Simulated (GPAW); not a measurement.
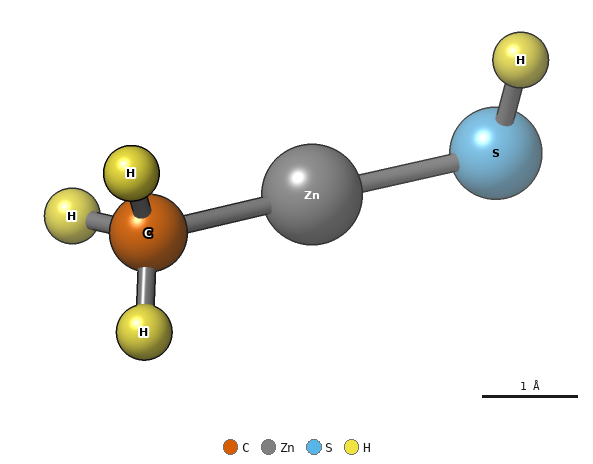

The input geometry (ball-and-stick view, seen at a tilt). Sticks mark near contacts. Bond lengths as drawn: C–H 1.09 Å, C–Zn 1.93 Å, H–S 1.34 Å and S–Zn 2.18 Å.

# Property calculation, with input and output: CH$_{4}$SZn

CH$_{4}$SZn, SMILES [CH3][Zn][SH], computed with RPBE/real-space grid, scalar-relativistic datasets (GPAW 26.7.0).

The geometry comes from this level: PBE0-D4/def2-TZVP.

### Input (sp.py)
```python
import numpy as np
from ase.io import read
from ase.units import Debye
from gpaw import GPAW

system = read('molecule.xyz')
system.center(vacuum=4.5)

calculator = GPAW(mode='fd', h=0.25, xc='RPBE', maxiter=100, symmetry='off', txt='-')
system.calc = calculator

energy = system.get_potential_energy()
print(f'Energy                  {energy:.5f} eV')
forces = system.get_forces()
print('Forces (eV/Ang)')
for symbol, f in zip(system.symbols, forces):
    print(f'{symbol:2} {f[0]:9.4f} {f[1]:9.4f} {f[2]:9.4f}')
dipole = system.get_dipole_moment() / Debye
print(f'Dipole = {np.linalg.norm(dipole):.3f} D')
homo, lumo = calculator.get_homo_lumo()
print(f'HOMO = {homo:.3f} eV')
print(f'LUMO = {lumo:.3f} eV')
print(f'Gap: {lumo - homo:.3f} eV')
```

### File molecule.xyz
```
7

C     -1.027100     0.690800    -0.401500
Zn     0.354200    -0.396800     0.404800
S      1.891900    -1.625100     1.335300
H     -1.924500     0.097500    -0.588400
H     -0.682400     1.099200    -1.354000
H     -1.291400     1.524300     0.252400
H      2.740500    -1.458000     0.305700
```

Hardware: 1 thread of Intel Xeon @ 2.50GHz (Skylake/Cascade Lake), 12 GiB of memory available, shared host.

Command:
```bash
python sp.py > sp.log
```

### Log
```
__  _  _
 | _ |_)|_||  |
 |__||  | ||/\| - 26.7.0

units:  Angstrom and eV
cores:  1
OpenMP: False

Versions:
  Python: 3.12.14
  ASE:    3.29.0
  Numpy:  2.5.5
  Scipy:  1.18.1
  Libxc:  7.0.0

        _gpaw.cpython-312-x86_64-linux-gnu.so

Input parameters:
  mode=FD(),
  h=0.25,
  maxiter=100,
  symmetry=Symmetry(point_group=False, time_reversal=False),
  xc=XC(name='RPBE')

Diagonalizing LCAO Hamiltonian
Converting LCAO to fd mode
        .---------------------------------.
       /|                                 |
      / |                                 |
     /  |                                 |
    /   |                                 |
   /    |                                 |
  /     |                                 |
 *      |                                 |
 |      |                                 |
 |      |         H                       |
 |      |            Zn S                 |
 |      |       H CH      H               |
 |      |                                 |
 |      |                                 |
 |      .---------------------------------.
 |     /                                 /
 |    /                                 /
 |   /                                 /
 |  /                                 /
 | /                                 /
 |/                                 /
 *---------------------------------*

Atoms  # Å, Bohr magnetons
|   | symbol |        x |        y |        z |    initial magnetic moments |
|---|--------|----------|----------|----------|-----------------------------|
| 0 |      C | 5.397400 | 6.815900 | 5.452500 | ( 0.0000,  0.0000,  0.0000) |
| 1 |     Zn | 6.778700 | 5.728300 | 6.258800 | ( 0.0000,  0.0000,  0.0000) |
| 2 |      S | 8.316400 | 4.500000 | 7.189300 | ( 0.0000,  0.0000,  0.0000) |
| 3 |      H | 4.500000 | 6.222600 | 5.265600 | ( 0.0000,  0.0000,  0.0000) |
| 4 |      H | 5.742100 | 7.224300 | 4.500000 | ( 0.0000,  0.0000,  0.0000) |
| 5 |      H | 5.133100 | 7.649400 | 6.106400 | ( 0.0000,  0.0000,  0.0000) |
| 6 |      H | 9.165000 | 4.667100 | 6.159700 | ( 0.0000,  0.0000,  0.0000) |

Unit cell  # Å
| periodic |         x |         y |         z |   lengths |    angles |
|----------|-----------|-----------|-----------|-----------|-----------|
|       no | 13.665000 |  0.000000 |  0.000000 | 13.665000 | 90.000000 |
|       no |  0.000000 | 12.149400 |  0.000000 | 12.149400 | 90.000000 |
|       no |  0.000000 |  0.000000 | 11.689300 | 11.689300 | 90.000000 |

Number of symmetries: 1
Symmetry operations  # r_c * U_cc + t_c -> r_c
|   | kind |            matrix            |
|---|------|------------------------------|
| 0 |  E   |  1, 0, 0,  0, 1, 0,  0, 0, 1 |

BZ-sampling:
  Number of BZ points: 1
  Number of IBZ points: 1

  Monkhorst-Pack size: [1, 1, 1]
  Monkhorst-Pack shift: [0, 0, 0]

K-points  # in reciprocal-cell coordinates
|   |                                coordinates |     weight |
|---|--------------------------------------------|------------|
| 0 | (  0.00000000,   0.00000000,   0.00000000) | 1.00000000 |

Uniform wave function grid shape: (np.int64(55), np.int64(47), np.int64(47))
Spin-components: 1 (collinear spins)
Bands:           20
Projectors:      28
Spin-degeneracy: 2
Datatype:        float64

  Storage: CPU
  Wave functions: 19_439_200 bytes (19_439_200 per core)

Parallelization:
  kpt:    1
  domain: 1
  band:   1

Density:
  Valence electrons: 26.0
  Components: 1
  Grid points: [56 48 48]
  Charge: 0.0  # |e|

Potential:
  Grid points: [56 48 48]

species:
  C:
    name:    Carbon
    Z:       6.0
    valence: 4
    core:    2
    charge:  0.0  # [|e|]
    file:    C.RPBE.gz
    compensation charges:
      type: gauss
      rc: 0.20  # [Å]
      lmax: 2
    cutoffs:
      filter: 1.14  # [Å]
      core: 1.14  # [Å]
    projectors
    | kind |    occ | energy [eV] | rcut [Å] |
    |------|--------|-------------|----------|
    |   2s |  2.000 |     -13.815 |    0.635 |
    |   2p |  2.000 |      -5.254 |    0.635 |
    |    s |        |      13.396 |    0.635 |
    |    p |        |      21.957 |    0.635 |
    |    d |        |       0.000 |    0.635 |

    Using partial waves for C as LCAO basis

  Zn:
    name:    Zinc
    Z:       30.0
    valence: 12
    core:    18
    charge:  0.0  # [|e|]
    file:    Zn.RPBE.gz
    compensation charges:
      type: gauss
      rc: 0.37  # [Å]
      lmax: 2
    cutoffs:
      filter: 2.14  # [Å]
      core: 2.28  # [Å]
    projectors
    | kind |    occ | energy [eV] | rcut [Å] |
    |------|--------|-------------|----------|
    |   4s |  2.000 |      -5.882 |    1.286 |
    |   4p |  0.000 |      -1.115 |    1.270 |
    |   3d | 10.000 |     -10.078 |    1.180 |
    |    s |        |      21.329 |    1.286 |
    |    p |        |      26.096 |    1.270 |
    |    d |        |      17.133 |    1.180 |

    Using partial waves for Zn as LCAO basis

  S:
    name:    Sulfur
    Z:       16.0
    valence: 6
    core:    10
    charge:  0.0  # [|e|]
    file:    S.RPBE.gz
    compensation charges:
      type: gauss
      rc: 0.24  # [Å]
      lmax: 2
    cutoffs:
      filter: 1.77  # [Å]
      core: 1.66  # [Å]
    projectors
    | kind |    occ | energy [eV] | rcut [Å] |
    |------|--------|-------------|----------|
    |   3s |  2.000 |     -17.247 |    0.974 |
    |   3p |  4.000 |      -6.991 |    0.979 |
    |    s |        |       9.964 |    0.974 |
    |    p |        |      20.220 |    0.979 |
    |    d |        |       0.000 |    0.900 |

    Using partial waves for S as LCAO basis

  H:
    name:    Hydrogen
    Z:       1.0
    valence: 1
    core:    0
    charge:  0.0  # [|e|]
    file:    H.RPBE.gz
    compensation charges:
      type: gauss
      rc: 0.15  # [Å]
      lmax: 2
    cutoffs:
      filter: 0.85  # [Å]
      core: 0.53  # [Å]
    projectors
    | kind |    occ | energy [eV] | rcut [Å] |
    |------|--------|-------------|----------|
    |   1s |  1.000 |      -6.572 |    0.476 |
    |    s |        |      20.639 |    0.476 |
    |    p |        |       0.000 |    0.476 |

    Using partial waves for H as LCAO basis

Reference energy: -60808.534754  # eV

eigensolver:
  PPCG
  Converge bands: occupied
  niter=2

density mixing:
  MSR1-Mixer
  Pratt-step length: 0.05
  Maximum mixing coefficient: 0.75
  Old densities: 10
  SVD Regularization: 0.005
  Good broyden scale: 1.0
  Trust region scale: 1.0
  Backstep threshold: 4.0
  History deletion threshold: 6.0
  Fourier metric: weight=20.0, sigma=0.015

occupation numbers:
  # Zero width

FastPoissonSolver using
    Stencil: 6*3+1=19 point O(h^6) finite-difference Laplacian
    FFT axes: []
    FST axes: [np.int64(1), np.int64(2), np.int64(0)]

xc functional:
  name: RPBE with 2 nearest neighbor stencil
interpolation: tri-quintic # 5. degree polynomial

Initialization done in: 2.612 s

convergence criteria:
- Maximum [total energy] change in last 3 cyles: 0.0005 eV / valence electron
- Maximum integral of absolute [dens]ity change: 0.0001 electrons / valence electron
- Maximum integral of absolute [eigenst]ate change: 4e-08 eV^2 / valence electron
maximum number of iterations: 100

SCF iterations
|iter     |     time |      energy | eigst |  dens |
|---------|----------|-------------|-------|-------|
|iter:   1| 00:00:04 |  -31.647586 | +1.05 |       |
|iter:   2| 00:00:06 |  -30.922063 | -0.17 | -0.78 |
|iter:   3| 00:00:07 |  -27.706250 | +0.09 | -0.82 |
|iter:   4| 00:00:09 |  -27.583219 | -0.42 | -1.37 |
|iter:   5| 00:00:10 |  -27.573796 | -1.33 | -1.69 |
|iter:   6| 00:00:11 |  -27.574286c| -1.92 | -2.09 |
|iter:   7| 00:00:13 |  -27.574630c| -2.61 | -2.62 |
|iter:   8| 00:00:14 |  -27.574796c| -3.14 | -2.98 |
|iter:   9| 00:00:16 |  -27.574826c| -3.31 | -3.49 |
|iter:  10| 00:00:17 |  -27.574838c| -3.99 | -4.08c|
|iter:  11| 00:00:18 |  -27.574840c| -4.82 | -4.38c|
|iter:  12| 00:00:20 |  -27.574841c| -5.59 | -4.82c|
|iter:  13| 00:00:21 |  -27.574841c| -5.72 | -5.17c|
|iter:  14| 00:00:23 |  -27.574841c| -6.35 | -5.56c|
|iter:  15| 00:00:24 |  -27.574841c| -6.88 | -5.73c|
|iter:  16| 00:00:26 |  -27.574841c| -7.47c| -6.22c|

Converged in 16 steps
SCF loop duration: 23.012 s (1.438 s/step)
Energy contributions relative to reference atoms: (reference = -60808.534754)

Energy contributions:
  Kinetic:          25.941443
  Coulomb:         -29.392122
  Zero:              0.628709
  External:          0.000000
  Xc:              -24.752871
  Entropy:           0.000000
  Spinorbit:         0.000000
  ----------------------------
  Free energy:     -27.574841
  Extrapolated:    -27.574841

dipole moment: (-0.192934, 0.226677, -0.249119)  # |e|*Ang

Fermi level: -3.619
Eigenvalues  # (at kpt = [0.000, 0.000, 0.000])
| band index |      eig [eV] | occ [0-2] |
|------------|---------------|-----------|
|          0 |       -17.594 |     2.000 |
|        ... |               |           |
|          5 |       -11.353 |     2.000 |
|          6 |       -11.349 |     2.000 |
|          7 |        -9.686 |     2.000 |
|          8 |        -9.542 |     2.000 |
|          9 |        -9.343 |     2.000 |
|         10 |        -8.090 |     2.000 |
|         11 |        -6.737 |     2.000 |
|         12 |        -5.955 |     2.000 |
|         13 |        -1.284 |     0.000 |
|         14 |        -1.065 |     0.000 |
|         15 |        -0.664 |     0.000 |
|         16 |        -0.285 |     0.000 |
|         17 |         0.291 |     0.000 |
|         18 |         0.874 |     0.000 |
|         19 |         0.900 |     0.000 |

Gap: 4.671 eV
Transition (v -> c):
  (s=0, k=0, n=12, [0.00, 0.00, 0.00]) -> (s=0, k=0, n=13, [0.00, 0.00, 0.00])
No difference between direct/indirect transitions
vacuum-level: 0.000  # V
Energy                  -27.57484 eV

Forces  # eV/Ang
|        x |        y |        z |
|----------|----------|----------|
| -0.68017 |  0.61105 | -0.58721 |  # C    0
| -0.02404 |  0.04253 | -0.02127 |  # Zn   1
| -0.03308 | -0.19495 |  0.29833 |  # S    2
| -0.23913 |  0.37888 |  0.24392 |  # H    3
|  0.13343 |  0.21267 | -0.15981 |  # H    4
|  0.09433 |  0.58409 |  0.44927 |  # H    5
|  0.30467 | -0.31336 | -0.33343 |  # H    6

Force computation time: 0.071  # s
Forces (eV/Ang)
C    -0.6802    0.6111   -0.5872
Zn   -0.0240    0.0425   -0.0213
S    -0.0331   -0.1949    0.2983
H    -0.2391    0.3789    0.2439
H     0.1334    0.2127   -0.1598
H     0.0943    0.5841    0.4493
H     0.3047   -0.3134   -0.3334
Dipole = 1.864 D
HOMO = -5.955 eV
LUMO = -1.284 eV
Gap: 4.671 eV
```

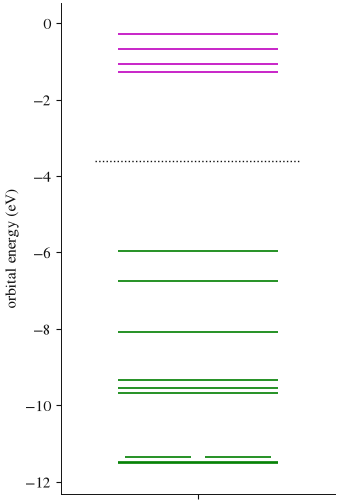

Orbital energies near the frontier; the dotted line parts filled from empty levels, and levels within 0.02 eV of each other stand side by side. Highest filled −5.95 eV, lowest empty −1.28 eV, 4.67 eV apart.

### Summary

```json
{"quantity": "outcome", "value": "converged"}
{"quantity": "energy relative to the program's reference atoms", "value": "−27.5748 eV"}
{"quantity": "largest force", "value": "1.087 eV/Å"}
{"quantity": "HOMO", "value": "−5.95 eV"}
{"quantity": "LUMO", "value": "−1.28 eV"}
{"quantity": "dipole moment", "value": "1.86 D"}
{"quantity": "wall time", "value": "27 s"}
{"quantity": "peak memory", "value": "0.44 GiB"}
```

### Remarks

On so coarse a grid the energy depends on the position of the molecule, which gives spurious forces.
